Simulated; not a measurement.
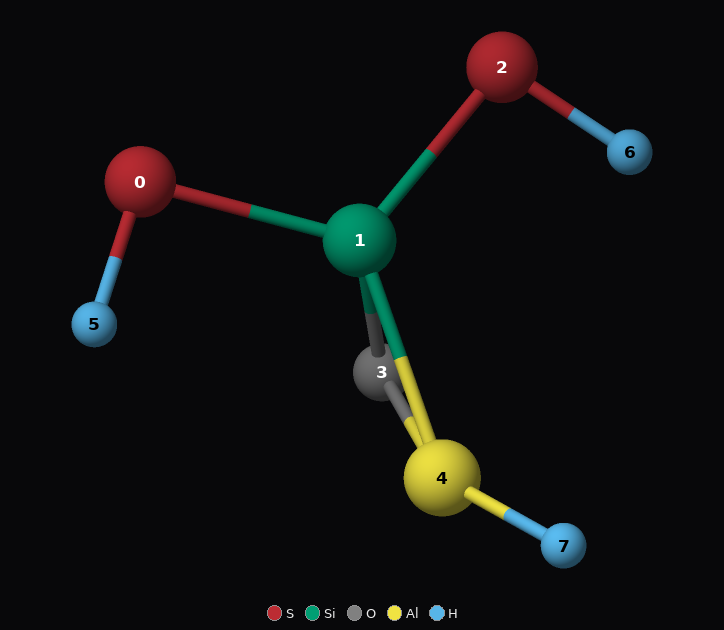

Starting geometry of the run. Atoms are numbered from 0, in the order of the input.

Input:

```yaml
crystal:
  periodic: [false, false, false]
  atoms:
    - {symbol: S, position_ang: [-0.666000, 2.390000, 0.307900]}
    - {symbol: Si, position_ang: [0.209300, 0.500200, 0.167700]}
    - {symbol: S, position_ang: [2.261000, 0.425300, 0.676200]}
    - {symbol: O, position_ang: [0.071100, -0.130600, -1.425900]}
    - {symbol: Al, position_ang: [-0.972100, -1.390000, -0.492500]}
    - {symbol: H, position_ang: [-1.981200, 1.924000, -0.019100]}
    - {symbol: H, position_ang: [2.356600, -0.974400, 0.559100]}
    - {symbol: H, position_ang: [-1.186600, -2.801600, 0.170800]}
basis:
  gaussian: {orbitals: def2-SVP}
hamiltonian: {xc: pbe, dispersion: d4}
relax: {f_tol: 0.03, max_steps: 200}
```

Result (its end):

```
1116 factors; their error is unknown
mean field -38211.42661479 eV, -1404.2440274584 hartree, gradient 7.1e-5 eV, S^2 0.000000; 1 other end points of the search recorded, 0 dependent functions left out
the calculation of the forces begins
reference -38211.42665436 eV, -1404.2440289124 hartree; 35, 35 occupied and 66, 66 virtual orbitals, 1116 factors
Total energy: -38211.70054254 eV, -1404.2540941176 hartree
Atom 0 at    -0.525080     2.414118     0.052739 Å, force     0.017690     0.005332     0.014442 eV/Å
Atom 1 at     0.189601     0.387014     0.215368 Å, force    -0.014559     0.011498    -0.019896 eV/Å
Atom 2 at     2.215821     0.735554     0.862644 Å, force    -0.008543    -0.028045    -0.013839 eV/Å
Atom 3 at     0.098157    -0.629261    -1.172298 Å, force    -0.006991    -0.018444     0.018244 eV/Å
Atom 4 at    -0.981636    -1.586675    -0.119707 Å, force     0.023469    -0.008138    -0.014521 eV/Å
Atom 5 at    -1.835850     2.059792     0.165227 Å, force    -0.004816    -0.004388    -0.001049 eV/Å
Atom 6 at     2.647178    -0.467046     0.383900 Å, force    -0.010400     0.023258     0.009569 eV/Å
Atom 7 at    -1.716091    -2.970596    -0.443673 Å, force     0.004149     0.018926     0.007051 eV/Å
Dipole moment:    -0.359641    -0.454765     0.136149 e Å
```

Cost: the run behind this (8 atoms in its input) took 14 s (wall time) on 4 threads (processor not recorded). The program was a development build.
